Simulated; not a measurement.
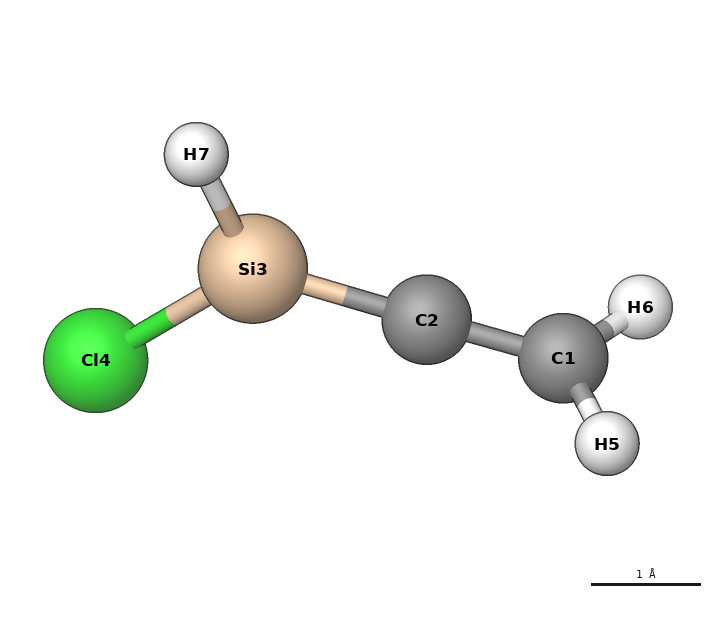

The view is orthographic, and the bar gives the scale. The computed structure is the end point of a PBE0-D4/def2-TZVP optimisation. No frequency run is at hand to confirm it as a minimum.

Reconstruct the coordinates (Å) as seen: x to the right, y up, z towards the viewer, origin at the mean of the atomic positions.

```xyz
7
C2H3ClSi
C    1.53  -0.39  -0.02
C    0.27  -0.03   0.03
Si  -1.33   0.44   0.11
Cl  -2.78  -0.41  -1.04
H    1.93  -1.17   0.62
H    2.24   0.08  -0.70
H   -1.85   1.49   0.99
```

The PBE0-D4/def2-TZVP run behind this (7 atoms in its input) took 31 s of wall time on 2 threads of Arm Neoverse V2. The host was shared, so the time is rough. The program was a development build.
